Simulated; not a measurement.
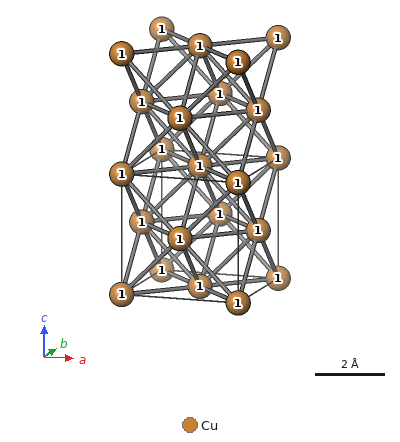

Fig. 1: The input geometry (ball-and-stick view of the cell 4 times as large as that of the calculation, set on its symmetry axes, repeated 1 × 1 × 2, seen slightly off an axis; atoms are numbered from 1 in the order of the input). An atom can appear more than once, as a periodic image.

**Single-point calculation of Cu**

Cu (Fm-3m, 1 atom in the cell), computed with DFT r2SCAN, scalar-relativistic, plane waves, PAW, no spin polarisation.

It belongs to a series of runs on one base structure; here: states of the whole zone by energy, transport at constant relaxation time. Figures and captions count atoms from 1; the log counts them from 0 in places.

**Log**
```
Engine: dft, aarch64-unknown-linux-gnu
Pseudopotentials: kind: paw
Pseudopotential: Cu, paw, valence charge 19, recommended cutoff 500 eV (meta_gga), Cu.paw
Functional definition: r2SCAN
  parameter k0 = 0.174
  parameter k1 = 0.065
  parameter a1 = 4.9479
  exchange = r2scan_x(k0 = k0, k1 = k1, a1 = a1)
  correlation = r2scan_c
Crystal: 1 atoms, lattice volume = 11.762 Å³
Basis set: ecut = 500 eV, 307 PW (Γ), exchange–correlation on 80×80×80 points (64 copies of the dense FFT grid, shifted against one another)
Bands: 14, of which v1, the nominal top of the filled ones, is band 10 counted from 1 (9 counted from 0)
Symmetry: 48 space group operations
Space group: Fm-3m (ITA 225), of the structure as read, at distance tolerance 2.3e-5 Å
k-points: 145 of 4096
Non-local potential: Cu, projectors of the file, l = 0: 3, l = 1: 2, l = 2: 3, l = 3: 1
PAW form: soft (Blöchl's): semilocal exchange-correlation on the pseudo side does not see the compensation charge
PAW frozen core: Cu, regenerated for the run's functional (the file was generated under x = pbe(κ = 0.804, μ = 0.2195149727645171), c = pbe(β = 0.06672455060314922))
PAW one-centre angular grid: Cu, 590 points (default); XC on 160 Gauss nodes
Initial density: superposition of atomic densities (neutral atoms: chi_scale 0, normalization atom), corrected by the library's trained network
Initial wavefunctions: pseudopotential atomic-orbital guess
Functional: x = r2scan, c = r2scan; τ floored in thin density (d = 2e-4 eV/Å³)
SCF iter   1: F=—  HF=-6631.252961 eV  |F-HF|=—  |Δ(HF+E_count)|=         —  Δρ=4.08e-2  dr2=1.08e-1  dr2_τ=8.33e-4  ethr=1.77e-3  ⟨swp⟩=5.7  Hψ=10283  notcnv=0
preconditioner: auto → none  [metal: Δε(μ)=0.037 eV  Ē_g=18.032 eV  σ=0.050 eV  W_gap=0.36  n_scr=0 (ndim 8)  ℏωp=35.9 eV  f_vac=0.000  D(μ)=0.52/eV (n_scr^D=0)]
SCF iter   2: F=—  HF=-6631.266368 eV  |F-HF|=—  |Δ(HF+E_count)|=   1.34e-2  Δρ=4.08e-2  dr2=1.06e-1  dr2_τ=1.14e-3  ethr=5.67e-4  ⟨swp⟩=3.0  Hψ=4811  notcnv=0  defer=62
SCF iter   3: F=—  HF=-6631.233704 eV  |F-HF|=—  |Δ(HF+E_count)|=   3.27e-2  Δρ=3.18e-3  dr2=6.97e-4  dr2_τ=5.28e-6  ethr=5.57e-4  ⟨swp⟩=2.2  Hψ=3495  notcnv=0  defer=62
SCF iter   4: F=—  HF=-6631.233638 eV  |F-HF|=—  |Δ(HF+E_count)|=   6.65e-5  Δρ=3.49e-4  dr2=1.23e-5  dr2_τ=7.42e-7  ethr=3.67e-6  ⟨swp⟩=2.1  Hψ=2982  notcnv=0  defer=62
SCF iter   5: F=—  HF=-6631.233647 eV  |F-HF|=—  |Δ(HF+E_count)|=   8.98e-6  Δρ=1.42e-4  dr2=1.25e-6  dr2_τ=2.15e-8  ethr=6.46e-8  ⟨swp⟩=2.1  Hψ=2632  notcnv=0  defer=62
SCF iter   6: F=-6631.233650 eV  HF=-6631.233650 eV  |F-HF|=6.47e-8  |Δ(HF+E_count)|=   3.18e-6  Δρ=3.16e-5  dr2=6.52e-8  dr2_τ=6.03e-10  ethr=5.26e-10  ⟨swp⟩=4.9  Hψ=9788  notcnv=0
SCF 1 converged in 6 iterations: F = -6631.233650 eV  dr2 = 6.52e-8
  greatest PAW one-centre occupation: 1.000 electrons in one spin orbital (limit 2), on the Cu atom at site 0 (counted from 0), in its partial waves of l = 0
```

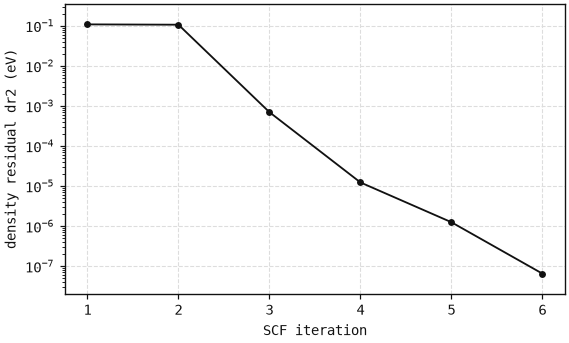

Fig. 2: Convergence of the self-consistent field: density residual dr2 against the SCF iteration. The residual falls at every step.

```
NSCF: frozen V_eff on 8 k-points
SCF converged after 6 iterations
Free energy (F): -6631.233650 eV
Harris-Foulkes:  -6631.233650 eV  (|F-HF|=6.47e-8)
Internal energy: -6631.233239 eV  (E = F + TS)
E sigma→0 (E₀):  -6631.233445 eV
Entropy (-TS):   -0.000411 eV (-0.411 meV/atom)
Fermi energy:    16.608641 eV
--- Per-component energies (eV) ---
  E_band       = -384.698053
  E_kinetic    = 299.683355
  E_local      = -4053.458786  (includes V_loc(G=0)·N_el)
  E_nonlocal   = 395.652090
  E_hartree    = 1790.336588
  E_xc         = -83.672851
  E_vxc        = -124.475476  (∫ρ·V_xc dr)
  E_paw        = -1678.456025  (= ΣΔE_a)
  E_vpaw       = -491.752285  (= ΣTr[D̂ρ^β])
  E_aug_tail   = 0.000136  (compensation charges beyond the density's cutoff)
  E_vtau       = 8.957849  (kinetic-family band-sum trace: ∫τ·v_τ [+ j·A + Jᵃ·Aᵃ] dr)
  E_ewald      = -3301.016638
  E_core_change = -0.301108  (= ΣΔE_core)
  E_smearing   = -0.000411  (= −TS)
  E_closure    = -0.000000  (closes the sum)
  Σ components = -6631.233650   (vs F -6631.233650, Δ=0.00e0)
--- Forces (eV/Å), atoms counted from 1 ---
  atom   1  Cu    -0.00000000     0.00000000    -0.00000000
  max |Σ_I F_I| component: 9.86e-32 eV/Å
--- Stress (GPa, compression-positive) ---
       -4.152005       0.000000       0.000000
        0.000000      -4.152005      -0.000000
       -0.000000      -0.000000      -4.152005
  P = ⅓ Tr σ = -4.1520 GPa (-41.520 kbar)
--- Band table (eV; the first three rows and the last of 145) ---
  k-point 0: bands = ["-99.7946", "-55.5555", "-55.5555", "-55.5555", "6.8896", "13.5305", "13.5305", "13.5305", "14.3567", "14.3567", "40.0667", "42.9447", "42.9447", "42.9447"]
  k-point 1: bands = ["-99.7941", "-55.5598", "-55.5562", "-55.5562", "7.0384", "13.4986", "13.5583", "13.5583", "14.3457", "14.3457", "39.1886", "41.3509", "42.4684", "42.4684"]
  k-point 2: bands = ["-99.7926", "-55.5720", "-55.5580", "-55.5580", "7.4783", "13.4140", "13.6266", "13.6266", "14.3271", "14.3271", "36.2082", "40.7796", "41.6686", "41.6686"]
  k-point 144: bands = ["-99.7758", "-55.6300", "-55.6300", "-55.5988", "12.3334", "12.9825", "12.9825", "14.3141", "15.1137", "23.1053", "23.1053", "25.2395", "26.0115", "46.0080"]
```

The run was set up as follows.

**Input file**
```yaml
crystal:
  lattice:
    - [0.0, 1.8050015219, 1.8050015219]
    - [1.8050015219, 0.0, 1.8050015219]
    - [1.8050015219, 1.8050015219, 0.0]
  atoms:
    - { symbol: Cu, position: [0.0, 0.0, 0.0] }
basis:
  ecutwfc: 500
  ecutrho_ratio: 4
kpoints:
  mp_grid: { grid: [16, 16, 16] }
hamiltonian:
  xc: r2scan
scf:
  occupations: { method: gaussian, width: 0.05 }
output:
  forces: true
  stress: true
  eigenvalues: true
  states_by_energy: { minimum_broadening: 0.025 }
```

Run as:
```bash
dft run input.yaml --threads 4 --pin off --max-ram 9216MiB --backend cpu --events-out ev --progress --plain --runs-dir out
```

**Summary**

- outcome: converged
- space group (tolerance 0.01 Å): Fm-3m (225)
- electrons treated: 19
- free energy: −6631.2337 eV
- Fermi energy: 16.609 eV
- gap on the k-point mesh: none (metallic)
- pressure: −4.15 GPa
- largest force (length of the vector): under 0.001 eV/Å
- hardware: 4 threads of Arm Neoverse V1, 24 GiB of memory available, shared host
- wall time: 1.9 min (CPU time 6.9 min)
- peak memory: 1.1 GiB
